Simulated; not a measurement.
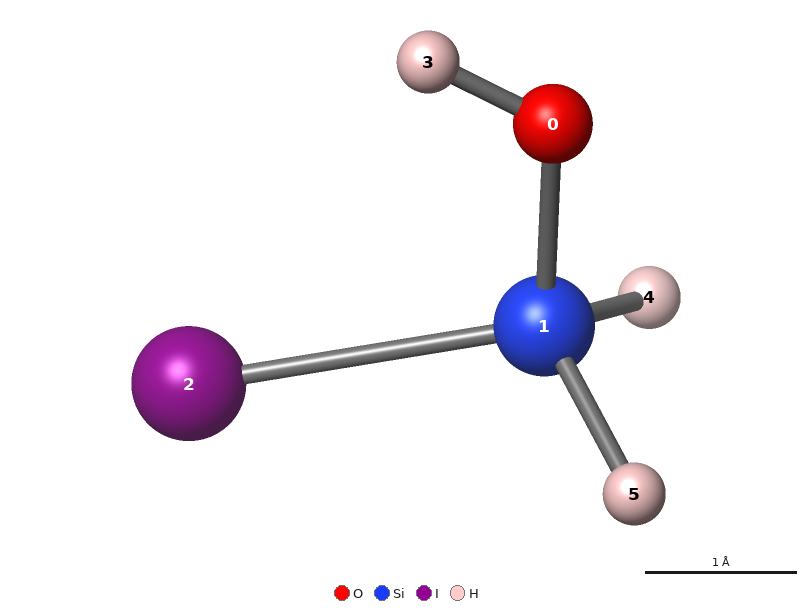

The picture shows the input geometry. Atoms are numbered from 0, in the order of the input.

Input:

```yaml
crystal:
  periodic: [false, false, false]
  atoms:
    - {symbol: O, position_ang: [-1.307000, -0.177900, -0.037700]}
    - {symbol: Si, position_ang: [0.212200, 0.291400, 0.258700]}
    - {symbol: I, position_ang: [1.596100, -1.136900, -1.136000]}
    - {symbol: H, position_ang: [-1.396100, -0.836100, -0.699600]}
    - {symbol: H, position_ang: [0.423100, 1.707300, -0.122700]}
    - {symbol: H, position_ang: [0.513800, 0.088200, 1.691300]}
basis:
  gaussian: {orbitals: def2-SVP}
hamiltonian: {xc: pbe, dispersion: d4}
relax: {f_tol: 0.03, max_steps: 200}
```

Command:

```sh
dft run in.yaml --threads 2 --pin off --events-out ev --progress --plain --max-ram 4352MiB
```

What the program printed (its end):

```
mean field -18065.44976282 eV, -663.8930335818 hartree, gradient 1.1e-5 eV, S^2 0.000000; 1 other end points of the search recorded, 0 dependent functions left out
the calculation of the forces begins
reference -18065.44979169 eV, -663.8930346428 hartree; 25, 25 occupied and 48, 48 virtual orbitals, 829 factors
Total energy: -18065.57574553 eV, -663.8976633613 hartree
Atom 0 at    -1.311422    -0.425024     0.112654 Å, force     0.002955    -0.000477     0.000417 eV/Å
Atom 1 at     0.230522     0.203987     0.249474 Å, force    -0.004917     0.000223    -0.001162 eV/Å
Atom 2 at     1.884359    -1.107127    -1.047520 Å, force     0.000168    -0.000122    -0.000230 eV/Å
Atom 3 at    -1.679161    -0.454810    -0.788704 Å, force     0.000857     0.000912     0.000621 eV/Å
Atom 4 at     0.334814     1.610420    -0.269026 Å, force     0.000521     0.002235    -0.003653 eV/Å
Atom 5 at     0.582988     0.108555     1.697123 Å, force     0.000417    -0.002770     0.004007 eV/Å
Dipole moment:    -0.225530     0.180295    -0.125279 e Å
```

The run behind this (6 atoms in its input) needed 22 s on 2 threads of AMD EPYC. The host was shared, so the time is rough. The program was a development build.
